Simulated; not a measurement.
# Layer-resolved density of states of 1T-PbCl₂ monolayer

The density of states of 1T-PbCl₂ monolayer, projected onto the atoms of each layer (PBE-D3(BJ), 18 × 18 k-points in the plane). Symbols along the top name the layers, the dashed line is the valence edge. The brightest or darkest 1 % of values share one colour.

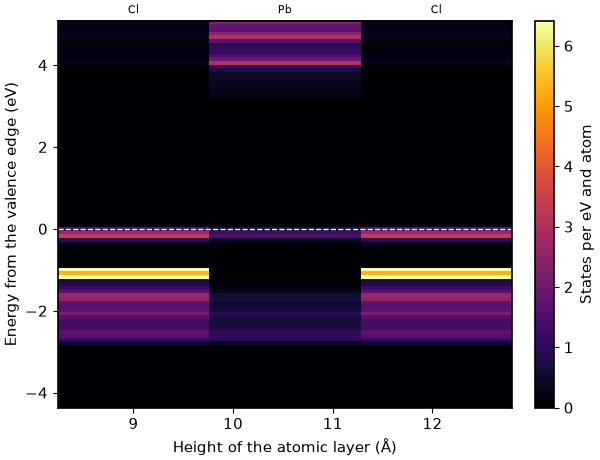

On this mesh of k-points the gap is 3.11 eV, and no layer has states in it. In the top 1 eV of the valence band the Cl layers at 9.0 and 12.0 Å have the most states per atom (1.61 per eV), in the lowest 1 eV of the conduction band the Pb layer at 10.5 Å (0.69). Only some of the empty bands were computed, so the map stops below the last of them and may lack states near its top. Spin–orbit coupling is left out. Whether such a sheet can be made isn't tested here.

Run time: 23 s on 2 threads of Arm Neoverse V2, shared host (SCF, bands and DOS, PBE-D3(BJ), PbCl2, 3 atoms, k-mesh 18×18×1, cutoff 420 eV).
